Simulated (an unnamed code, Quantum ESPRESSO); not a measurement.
# BeS, zinc blende or diamond type, strained in the (001) plane: the gap on the mesh at a withheld member of a series

**Set-up.** Quantum ESPRESSO 7.5, PBE, GBRV ultrasoft. The cubic cell is relaxed first; each member is held at its strain in the plane while the axis along [001] relaxes. pwcond (ikind = 0) gives the complex bands along [001] at three points across. Fixed occupations. The series steps biaxial strain in the plane.

```
biaxial strain in the plane  gap on the mesh (eV)
                       -4 %                 2.705
                       -3 %                 2.823
                       -2 %                 2.937
                       -1 %                 3.046
                        0 %                 3.150
                        1 %                 3.029
                        3 %                 2.816
                        4 %                 2.722
```

To predict: What is the gap on the mesh at 2 %?

By hand: The rows at 1 % and 3 % give a slope of (2.816 − (3.029))/(3 − (1)) = −0.1065, so a straight line gives 2.922 eV. A parabola through these and the row at 0 % gives 2.918 eV.

**Check.** 2.918 eV. The line misses by +0.004 and the parabola by 0.000 eV. Both misses are under 5 % of the step from the nearer row.

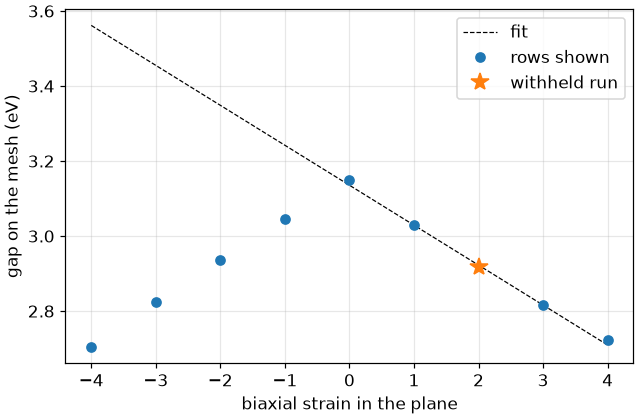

The rows shown, the fit and the withheld run.

Caveats: Atoms keep their symmetric sites, so polar or tilted distortions are left out; semilocal gaps and decay constants are too small; no spin-orbit coupling; three points across.

Wall times in the study that this comes from, which may hold more runs than are used here (PBE, BeS, 4 atoms), all on 4 MPI ranks of Intel Xeon Platinum 8488C (Sapphire Rapids), shared host:

| program | run | k-mesh | cutoff | runs | wall time |
| --- | --- | --- | --- | --- | --- |
| Quantum ESPRESSO's pw.x | cell relaxation | 8×8×6 | 50 Ry | 9 | 36 to 93 s each |
| Quantum ESPRESSO's pw.x | SCF | 8×8×6 | 40 Ry | 9 | 8.7 to 17 s each |
| Quantum ESPRESSO's pwcond.x | complex bands | – | – | 9 | 96 s to 2.3 min each |

Each time is that of one step. Some steps read the files of earlier runs, which need not all be listed here.

[Logs are printed without paths, hosts, clocks, repeated set-up lines and the standing remarks that a program may print on its own settings, such as how far it seeks lower states.]
